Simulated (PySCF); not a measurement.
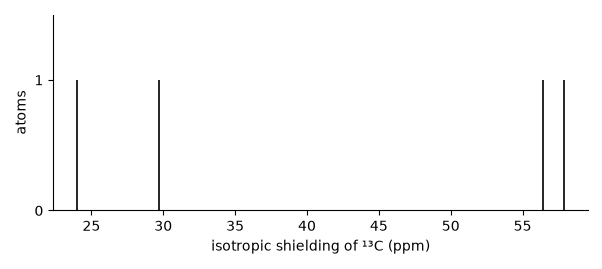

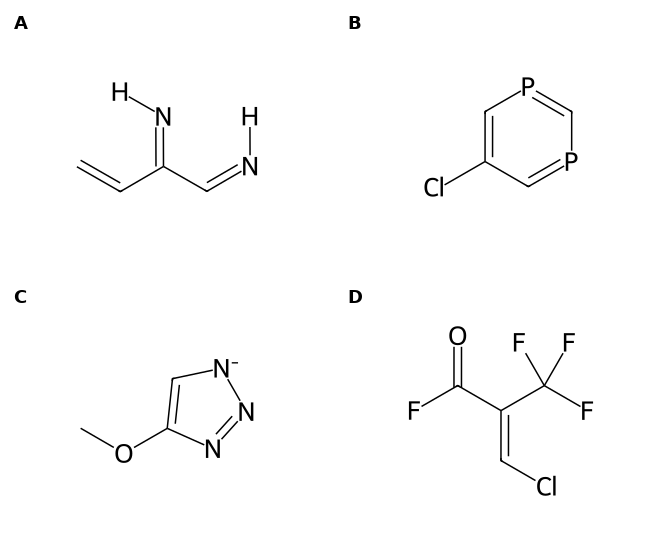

The sticks are computed shieldings of one of the molecules, for one fixed geometry (GFN2-xTB) with near-equal lines merged to their mean. Low shielding means a high chemical shift. Method: GIAO PBE0/pcSseg-1 NMR shielding, non-relativistic, gas phase (PySCF 2.14.0).

### Match the spectrum to a structure.

D, `O=C(F)/C(=C/Cl)C(F)(F)F`. Its 4 C atoms give lines at 24.0, 29.7, 56.4, 57.9 ppm.

The geometry is semi-empirical. Around P such bond lengths and angles can be off by a tenth of an ångström or more and by several degrees, and values that hang on the shape move with them.

Run times: 4 timed runs behind this (PBE0/pcSseg-1 NMR shielding; inputs of 10 to 12 atoms) took 19 to 42 s of wall time each, on one thread of Arm Neoverse N1. The hosts were shared, so the times are rough.
